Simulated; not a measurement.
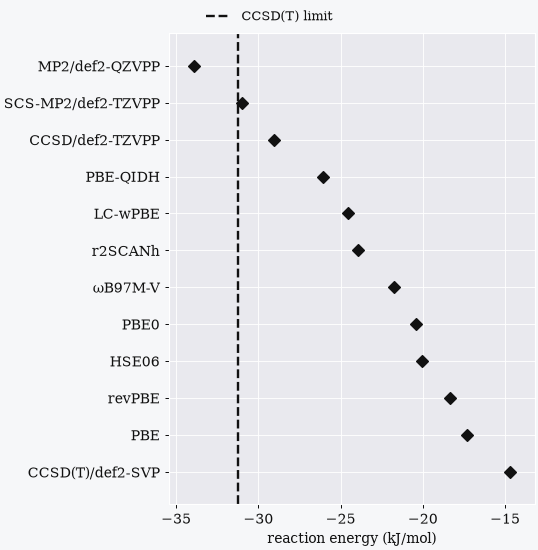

Electronic reaction energy of BSiH₄OF (FBO[SiH3]) + C₂H₆AlFO (C[CH2][Al]([OH])[F]) → C₂H₉BOSi (CCBO[SiH3]) + AlHOF₂ ([OH][Al]([F])[F]) (SMILES in brackets) at several levels (functionals in def2-TZVPP unless a basis is named), isolated molecules at PBE0-D4 triple-zeta geometries, minima by their frequencies, no zero-point or thermal terms. The line is frozen-core CCSD(T) at the basis limit (MP2 extrapolated from triple and quadruple zeta, plus CCSD(T) less MP2 in a smaller set). PBE-QIDH holds a correlation term that converges slowly with the basis, so part of the distance to the limit is basis error. No dispersion term is added to PBE-QIDH, LC-wPBE, r2SCANh, PBE0, HSE06, revPBE and PBE. The distance of MP2/def2-QZVPP, SCS-MP2/def2-TZVPP, CCSD/def2-TZVPP and CCSD(T)/def2-SVP to the limit includes basis error.

Question: What do zero-point energy and temperature add?

Answer: Zero-point change 0.1 kJ/mol; at 298.15 K and 1 bar the CCSD(T) limit plus thermal terms gives an enthalpy of reaction of −31.8 and a free energy of −29.9 kJ/mol (harmonic PBE0-D4 modes, ideal gas).

Question: Which level comes closest to the line (CCSD(T) limit), and which misses most?

Answer: Closest SCS-MP2/def2-TZVPP (−31.0 kJ/mol), against −31.2 kJ/mol; farthest CCSD(T)/def2-SVP (−14.7 kJ/mol).

Note: one conformer of each flexible molecule.
